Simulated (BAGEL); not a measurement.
# One shape, several levels: doublet CHBClFO+

Wanted: a comparison of 4 runs (UHF/STO-3G, ROHF/6-31G*, ROHF/cc-pVDZ, UHF/cc-pVDZ) of doublet CHBClFO+. 

Program for the calculation: BAGEL 1.2.2.

2 further runs of the same task are left out: 2 set aside as unsound or not needed.

### Step 1. Starting point

CHBClFO+ has 6 atoms, charge +1, and is taken as a doublet. SMILES of the parent species: `FC1OB1Cl`. Geometry: relaxed at PBE0-D4/def2-TZVP. That shape belongs to the parent species and isn't relaxed for this state.

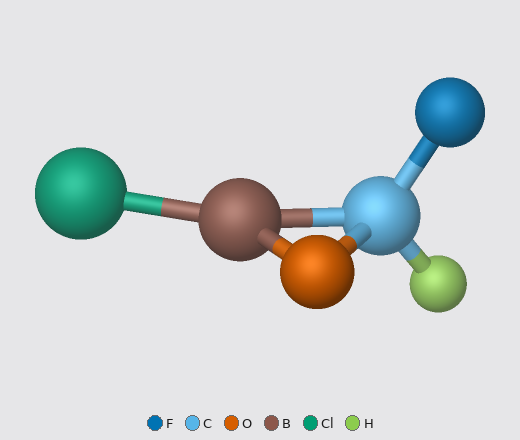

Viewed from a chosen angle; fluorine blue, carbon blue, oxygen orange, boron brown, chlorine teal, hydrogen green.

### Step 2. A single-point energy at UHF/STO-3G (density fitting with qzvpp-jkfit) (run 1)

Contents of input.json:

```json
{ "bagel": [

{
  "title": "molecule",
  "basis": "sto-3g",
  "df_basis": "qzvpp-jkfit",
  "angstrom": true,
  "geometry": [
    { "atom": "F", "xyz": [      -0.276000,      -1.630800,       0.652800 ] },
    { "atom": "C", "xyz": [      -0.007100,      -0.311100,       0.617700 ] },
    { "atom": "O", "xyz": [       1.091300,       0.017600,      -0.302500 ] },
    { "atom": "B", "xyz": [      -0.111800,       0.466800,      -0.666600 ] },
    { "atom": "Cl", "xyz": [      -0.812000,       1.324200,      -1.969000 ] },
    { "atom": "H", "xyz": [       0.157700,       0.069100,       1.621300 ] }
  ]
},

{
  "title": "uhf",
  "charge": 1,
  "nopen": 1
},

{
  "title": "print",
  "file": "orbitals.molden",
  "orbitals": true
}

]}
```

On the command line:

```bash
$ BAGEL_NUM_THREADS=1 BAGEL input.json > input.out
```

Log:

```text
* using 1 threads per process

  ===============================================================
  ===============================================================

  *** Geometry ***

  { "atom" : "F", "xyz" : [     -0.521564,     -3.081765,      1.233613 ] },
  { "atom" : "C", "xyz" : [     -0.013417,     -0.587894,      1.167284 ] },
  { "atom" : "O", "xyz" : [      2.062258,      0.033259,     -0.571642 ] },
  { "atom" : "B", "xyz" : [     -0.211271,      0.882124,     -1.259691 ] },
  { "atom" : "Cl", "xyz" : [     -1.534458,      2.502375,     -3.720871 ] },
  { "atom" : "H", "xyz" : [      0.298010,      0.130580,      3.063813 ] },

  Number of auxiliary basis functions:      450

  Since a DF basis is specified, we compute 2- and 3-index integrals:
    o Being stored without compression. Storage requirement is 0.003 GB

  Number of basis functions:       30
  Number of electrons      :       46

    * METHOD: MOLECULE                             0.13

  *** Open-shell HF ***

  === Nuclear Repulsion ===
   190.3894835312

      * DIIS with orbital gradients will be used.

  === UHF iteration (sto-3g) ===
      0       -688.27552164          0.05775915           0.04
      1       -688.46474700          0.03344605           0.04
      2       -688.50912359          0.01796430           0.04
      3       -688.52678747          0.00241952           0.04
      4       -688.52826517          0.00161649           0.04
      5       -688.52977323          0.00111839           0.04
      6       -688.53117594          0.00049542           0.04
      7       -688.53139752          0.00030741           0.04
      8       -688.53148425          0.00019288           0.04
      9       -688.53151489          0.00013418           0.04
[... 18 lines of this table left out ...]
     28       -688.53155141          0.00000005           0.04
     29       -688.53155141          0.00000003           0.04
     30       -688.53155141          0.00000001           0.04
     31       -688.53155141          0.00000001           0.04
    * SCF iteration converged.

    * S^2 (UHF) is 0.7749

    * Permanent dipole moment:
           (   -0.261585,     0.171552,    -1.260153) a.u.

    * METHOD: UHF                                  1.26

    * METHOD: PRINT                                0.00

  ===============================================================
```

Run time: 1.6 s. Hardware: 1 thread of Arm Neoverse V2, shared host.

### Step 3. A single-point energy at ROHF/6-31G(d) (density fitting with qzvpp-jkfit, spherical functions) (run 2)

Contents of hf.json:

```json
{ "bagel" : [

{
  "title" : "molecule",
  "basis" : "6-31gs.json",
  "df_basis" : "qzvpp-jkfit",
  "angstrom" : "true",
  "geometry" : [
    { "atom" : "F", "xyz" : [   -0.276000,   -1.630800,    0.652800 ] },
    { "atom" : "C", "xyz" : [   -0.007100,   -0.311100,    0.617700 ] },
    { "atom" : "O", "xyz" : [    1.091300,    0.017600,   -0.302500 ] },
    { "atom" : "B", "xyz" : [   -0.111800,    0.466800,   -0.666600 ] },
    { "atom" : "Cl", "xyz" : [   -0.812000,    1.324200,   -1.969000 ] },
    { "atom" : "H", "xyz" : [    0.157700,    0.069100,    1.621300 ] }
  ]
},
{
  "title" : "rohf",
  "charge" : 1,
  "nopen" : 1
},
{
  "title" : "print",
  "file" : "orbitals.molden",
  "orbitals" : "true"
}

]}
```

The basis set 6-31G* is read from a file made from the Basis Set Exchange's data (not shown).

On the command line:

```bash
$ BAGEL_NUM_THREADS=1 BAGEL hf.json > hf.out
```

Log:

```text
* using 1 threads per process

  ===============================================================
  ===============================================================

  *** Geometry ***

  { "atom" : "F", "xyz" : [     -0.521564,     -3.081765,      1.233613 ] },
  { "atom" : "C", "xyz" : [     -0.013417,     -0.587894,      1.167284 ] },
  { "atom" : "O", "xyz" : [      2.062258,      0.033259,     -0.571642 ] },
  { "atom" : "B", "xyz" : [     -0.211271,      0.882124,     -1.259691 ] },
  { "atom" : "Cl", "xyz" : [     -1.534458,      2.502375,     -3.720871 ] },
  { "atom" : "H", "xyz" : [      0.298010,      0.130580,      3.063813 ] },

  Number of auxiliary basis functions:      450

  Since a DF basis is specified, we compute 2- and 3-index integrals:
    o Being stored without compression. Storage requirement is 0.021 GB

  Number of basis functions:       76
  Number of electrons      :       46

    * METHOD: MOLECULE                             0.17

  *** Open-shell HF ***

  === Nuclear Repulsion ===
   190.3894835312

      * DIIS with orbital gradients will be used.

  === ROHF iteration (6-31gs.json) ===
      0       -696.29441561          0.04868312           0.11
      1       -696.40071584          0.04099734           0.11
      2       -696.45363919          0.03216855           0.11
      3       -696.53926627          0.00225763           0.11
      4       -696.54061971          0.00134976           0.11
      5       -696.54151701          0.00073490           0.11
      6       -696.54207639          0.00040638           0.11
      7       -696.54231535          0.00021140           0.10
      8       -696.54238408          0.00010769           0.10
      9       -696.54240252          0.00007050           0.10
[... 13 lines of this table left out ...]
     23       -696.54240833          0.00000004           0.12
     24       -696.54240833          0.00000003           0.11
     25       -696.54240833          0.00000001           0.11
     26       -696.54240833          0.00000001           0.11
    * SCF iteration converged.

    * S^2 (ROHF) is 0.7500

    * Permanent dipole moment:
           (    0.133078,    -0.453352,    -1.050921) a.u.

    * METHOD: ROHF                                 3.05

    * METHOD: PRINT                                0.01

  ===============================================================
```

Wall time 3.6 s (1 thread of Arm Neoverse V2, shared host); peak memory 0.1 GiB.

Run 3 isn't shown in full; the table further down has it.

### Step 4. The energy at UHF/cc-pVDZ (density fitting with qzvpp-jkfit) (run 4)

Edit hf.json of step 3 so:

```diff
@@ -4,3 +4,3 @@
   "title" : "molecule",
-  "basis" : "6-31gs.json",
+  "basis" : "cc-pvdz.json",
   "df_basis" : "qzvpp-jkfit",
@@ -16,12 +16,4 @@
 },
-{
-  "title" : "rohf",
-  "charge" : 1,
-  "nopen" : 1
-},
-{
-  "title" : "print",
-  "file" : "orbitals.molden",
-  "orbitals" : "true"
-}
+{ "title" : "uhf", "charge" : 1, "nopen" : 1 },
+{ "title" : "print", "file" : "orbitals.molden", "orbitals" : "true" }
```

The basis set cc-pVDZ is read from a file made from the Basis Set Exchange's data (not shown).

On the command line:

```bash
$ BAGEL_NUM_THREADS=1 BAGEL hf.json > hf.out
```

Log:

```text
* using 1 threads per process

  ===============================================================
  ===============================================================

  *** Geometry ***

  { "atom" : "F", "xyz" : [     -0.521564,     -3.081765,      1.233613 ] },
  { "atom" : "C", "xyz" : [     -0.013417,     -0.587894,      1.167284 ] },
  { "atom" : "O", "xyz" : [      2.062258,      0.033259,     -0.571642 ] },
  { "atom" : "B", "xyz" : [     -0.211271,      0.882124,     -1.259691 ] },
  { "atom" : "Cl", "xyz" : [     -1.534458,      2.502375,     -3.720871 ] },
  { "atom" : "H", "xyz" : [      0.298010,      0.130580,      3.063813 ] },

  Number of auxiliary basis functions:      450

  Since a DF basis is specified, we compute 2- and 3-index integrals:
    o Being stored without compression. Storage requirement is 0.022 GB

  Number of basis functions:       79
  Number of electrons      :       46

    * METHOD: MOLECULE                             0.17

  *** Open-shell HF ***

  === Nuclear Repulsion ===
   190.3894835312

      * DIIS with orbital gradients will be used.

  === UHF iteration (cc-pvdz.json) ===
      0       -696.35442590          0.03600914           0.11
      1       -696.46052941          0.03171154           0.11
      2       -696.51032410          0.02364586           0.11
      3       -696.58448520          0.00191384           0.11
      4       -696.58654492          0.00113892           0.11
      5       -696.58753289          0.00071997           0.11
      6       -696.58850511          0.00045560           0.11
      7       -696.58900981          0.00026115           0.11
      8       -696.58916732          0.00012977           0.11
      9       -696.58920061          0.00007731           0.11
[... 18 lines of this table left out ...]
     28       -696.58921715          0.00000003           0.11
     29       -696.58921715          0.00000002           0.11
     30       -696.58921715          0.00000001           0.11
     31       -696.58921715          0.00000001           0.11
    * SCF iteration converged.

    * S^2 (UHF) is 0.7707

    * Permanent dipole moment:
           (    0.057260,    -0.497619,    -0.998033) a.u.

    * METHOD: UHF                                  3.67

    * METHOD: PRINT                                0.01

  ===============================================================
```

Wall time 4.2 s (1 thread of Arm Neoverse V2, shared host); peak memory 0.1 GiB.

### Step 5. The series

| run | level | energy (Eh) | ⟨S²⟩ | wall time |
| --- | --- | --- | --- | --- |
| 1 | UHF/STO-3G (density fitting with qzvpp-jkfit) | -688.531551 | 0.775 | 1.6 s |
| 2 | ROHF/6-31G* (density fitting with qzvpp-jkfit, spherical functions) | -696.542408 | 0.750 | 3.6 s |
| 3 | ROHF/cc-pVDZ (density fitting with qzvpp-jkfit) | -696.582323 | 0.750 | 3.9 s |
| 4 | UHF/cc-pVDZ (density fitting with qzvpp-jkfit) | -696.589217 | 0.771 | 4.2 s |

### Step 6. Outcome

| quantity | value |
| --- | --- |
| run 4: total energy | -696.58922 Eh |
| run 4: ⟨S²⟩ | 0.771 |

**Reading.** In run 1 the basis is minimal, so the values are rough. All runs together took 13 s, the longest 4.2 s.
